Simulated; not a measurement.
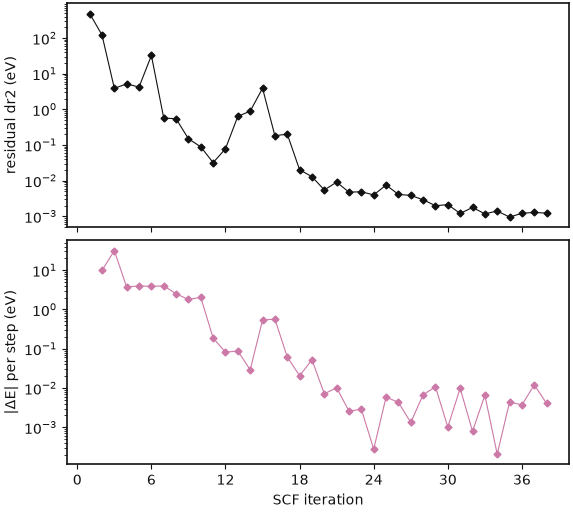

The plot shows the SCF iterations of a calculation: density residual dr2, step-to-step change of the Harris–Foulkes energy.

DyAu (2 atoms in the cell), run with an electronic-structure code.

```
crystal:
  lattice:
    - [3.5550005572, 0.0, 0.0]
    - [0.0, 3.5550005572, 0.0]
    - [0.0, 0.0, 3.5550005572]
  atoms:
    - { symbol: Dy, position: [0.0, 0.0, 0.0], spin: 5.0, spin_axis: [0, 0, 1] }
    - { symbol: Au, position: [0.5, 0.5, 0.5] }
basis:
  ecutwfc: 420
  ecutrho_ratio: 4
kpoints:
  mp_grid: { grid: [8, 8, 8] }
hamiltonian:
  xc: pbesol
  hubbard: { sites: [{ species: Dy, l: f, u_eff: 4.0 }] }
  pseudopotentials: { kind: paw_fr }
scf:
  occupations: { method: gaussian, width: 0.05 }
  mixing: { algorithm: anderson, beta: 0.2, ndim: 2 }
  eigensolver: { kind: davidson }
output:
  forces: true
  stress: true
magnetization:
  noncollinear: true
  spin_orbit: true
```

Command:
```bash
dft run input.yaml --threads 4 --pin off --max-ram 9216MiB --backend cpu --events-out ev --progress --plain --runs-dir out
```

Q: Did the calculation converge?

A: It did not finish: the time limit cut it off after 38 iterations. After 2 sharp jumps up on the way, the residual stalls around 2 × 10⁻³ from about step 24 on. The program keeps the magnetisation out of the quasi-Newton mixer until iteration 18 and then restarts the mixer with it.

The run behind this (2 atoms in its input) was stopped at its time limit after 60 s of wall time on 4 threads of Arm Neoverse V1, with a peak memory of 0.76 GiB. The host was shared, and the program was a development build.
